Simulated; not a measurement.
C$_{2}$H$_{2}$SiSn

Input file:

```
crystal:
  periodic: [false, false, false]
  atoms:
    - {symbol: C, position_ang: [-0.332658, -0.008763, -0.509378]}
    - {symbol: C, position_ang: [0.059238, 0.254014, 0.800257]}
    - {symbol: Si, position_ang: [-0.874706, -0.689369, -2.009069]}
    - {symbol: Sn, position_ang: [-0.637064, -2.079593, 0.309839]}
    - {symbol: H, position_ang: [1.122724, 0.329409, 1.064742]}
    - {symbol: H, position_ang: [-0.620765, 0.757931, 1.500479]}
basis:
  gaussian: {orbitals: def2-TZVPD}
magnetization: {spin_polarized: false}
total_charge: 0
output: {forces: true, orbitals: {seedname: orbitals}}
hamiltonian: {xc: {name: PBE0}}
```

Run with:

```sh
dft run input.yaml --threads 2 --pin off --max-ram 4350MiB --events-out events.jsonl --progress --plain --runs-dir runs
```

Geometry: B3LYP-D3(BJ)/def2-SVP; core potentials replace the inner electrons of Sn.

The calculation used isolated molecule in a Gaussian basis; Kohn-Sham density functional theory, functional PBE0.

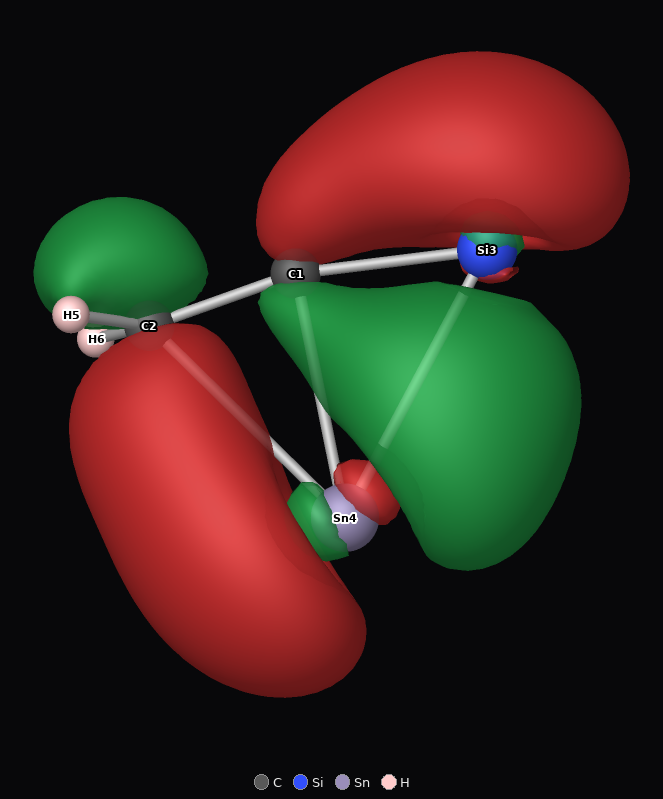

Figure 1. One frontier orbital at ±0.1 Å⁻³ᐟ² (green and red are the two phases), seen across its widest extent.

Question: Which orbital is it: HOMO or LUMO?

Answer: The HOMO, at −6.00 eV. It lies mainly on Sn4 (about 40 %), Si3 (about 35 %), C2 (about 15 %) and C1 (about 10 %).

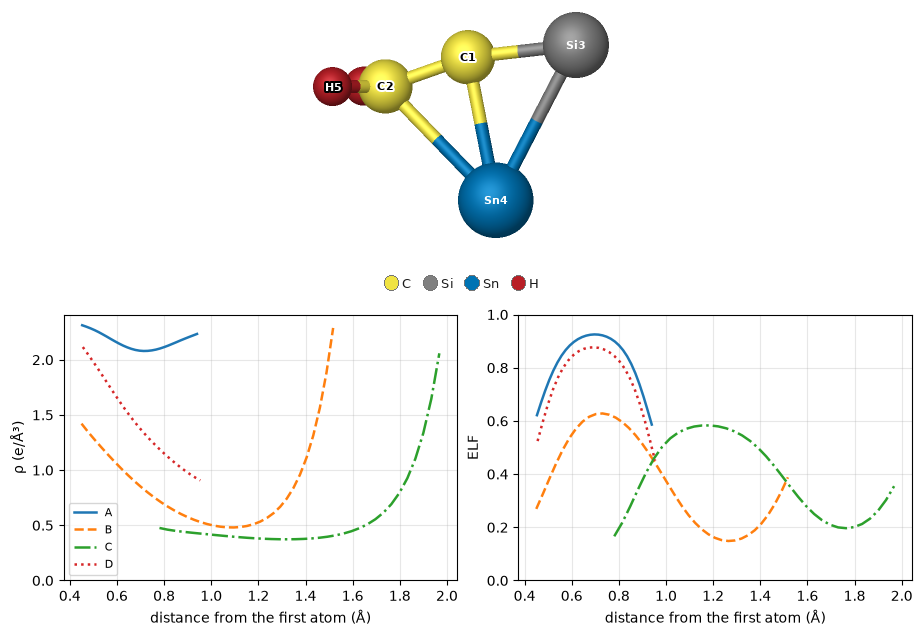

Figure 2. Electron density and electron localisation function along straight lines between neighbouring atoms. The curves leave out the atomic cores. The structure is drawn too.

Question: Which curve belongs to which contact (C–C, C–Si, C–Sn and Si–Sn)? The first atom named is at distance zero.

Answer: Curve A: C–C (1.39 Å): ρ is about 2.1 e/Å³ halfway; the ELF peaks at about 0.95 between the atoms: a covalent bond. Curve B: C–Sn (2.25 Å): ρ is about 0.48 e/Å³ halfway; the ELF peaks at about 0.65 in the valence shell of C, 0.7 Å from its nucleus, and drops to about 0.15 between the two atoms. Curve C: Si–Sn (2.71 Å): the density is about 0.37 e/Å³ at the midpoint; the ELF peaks at about 0.60 in the valence shell of Si, 1.2 Å from its nucleus, and is about 0.50 at the midpoint. Curve D: C–Si (1.73 Å): ρ is about 1 e/Å³ halfway; the ELF peaks at about 0.90 between the atoms (a covalent bond).

Time and hardware: the run behind this (6 atoms in its input) needed 6 s of wall time on 2 threads of Arm Neoverse V1. The host was shared, so the time is rough. The program was a development build.
